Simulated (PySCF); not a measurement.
# C4H9Cl2NSi (SMILES [H]/N=C\CC[SiH2]C(Cl)Cl): what the fields show

Input file:

```
{"job": {"kind": "uv", "xc": "B3LYP", "basis": "def2-SVPD", "nstates": 8, "ntriplets": 3}, "charge": 0, "multiplicity": 1}
N     -2.723306     0.754748     1.230097
C     -2.177703     0.519786     0.127487
C     -1.543666    -0.751613    -0.347404
C     -0.094114    -0.513395    -0.778870
Si     0.996234     0.079835     0.656712
C      2.728146     0.483567    -0.083270
Cl     2.559083     1.759844    -1.305733
Cl     3.424166    -0.970120    -0.824798
H     -2.737002    -0.032619     1.879428
H     -2.152537     1.344965    -0.580145
H     -1.584106    -1.504197     0.444183
H     -2.121491    -1.121708    -1.200166
H     -0.080177     0.221715    -1.586393
H      0.306576    -1.440663    -1.194066
H      1.215531    -0.980842     1.643729
H      0.521770     1.319780     1.268581
H      3.455598     0.842949     0.640718
```

Run with:

```sh
OMP_NUM_THREADS=1 python probes_run.py task.json out
```

Geometry: GFN2-xTB.

Method: B3LYP/def2-SVPD, SCF density, gas phase (PySCF 2.14.0).

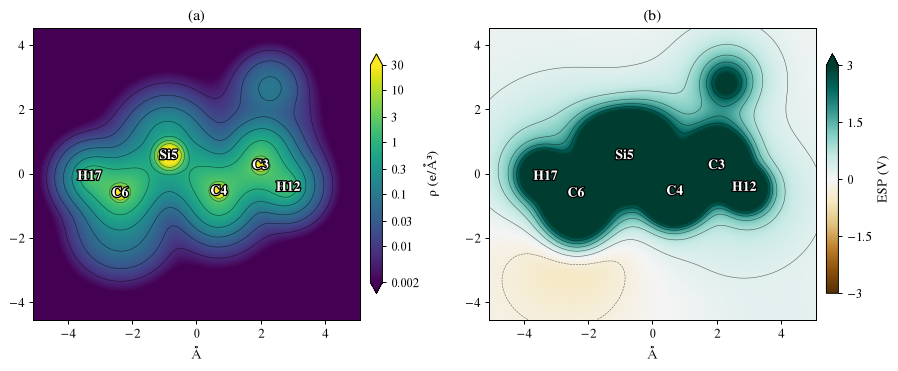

Figure 1. (a) electron density; (b) electrostatic potential on the plane of atoms Si5, C6 and H17.

### What does the map show?

The plane passes through C, Si and H nuclei. C–Si (1.90 Å): ρ at the midpoint is about 0.94 e/Å³. C–H (1.09 Å): the density is about 1.9 e/Å³ at the midpoint. In this plane, outside the dense part of the molecule, the potential is most negative (−0.6 V) near Cl7, which lies off the plane.

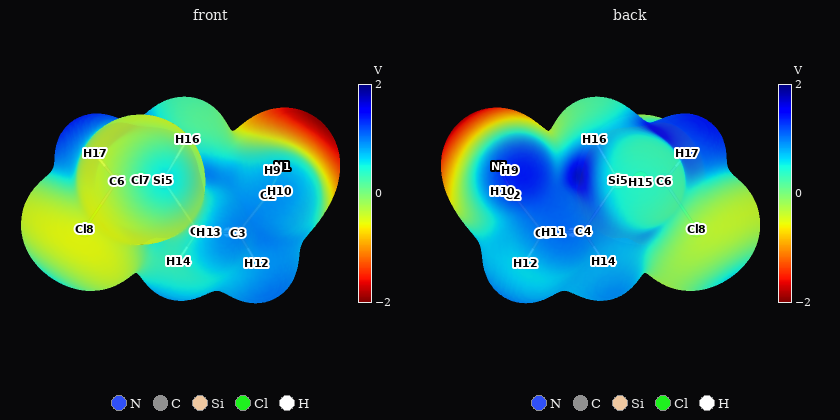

Figure 2. The electrostatic potential painted on the density surface at 0.002 e/bohr³, seen from the front and from behind; red is negative and blue positive.

### Where is the surface potential most negative and most positive?

The most negative region (about −1.9 V, or −44 kcal/mol for a unit charge) lies over N1, the most positive (about +1.5 V, or +35 kcal/mol for a unit charge) over Si5. Cl7 shows a σ-hole: about +0.6 V, or +14 kcal/mol for a unit charge at the tip opposite its bond, against about −0.2 V on its flanks. Cl8 shows a σ-hole: about +0.6 V, or +14 kcal/mol for a unit charge at the tip opposite its bond, against about −0.2 V on its flanks. N1 is a likely acceptor of a hydrogen bond.

Timing: the TDDFT B3LYP/def2-SVPD run behind this (17 atoms in its input) took 2.1 min on one thread of Arm Neoverse N1, with a peak memory of 1.1 GiB. The host was shared, so the time is rough.
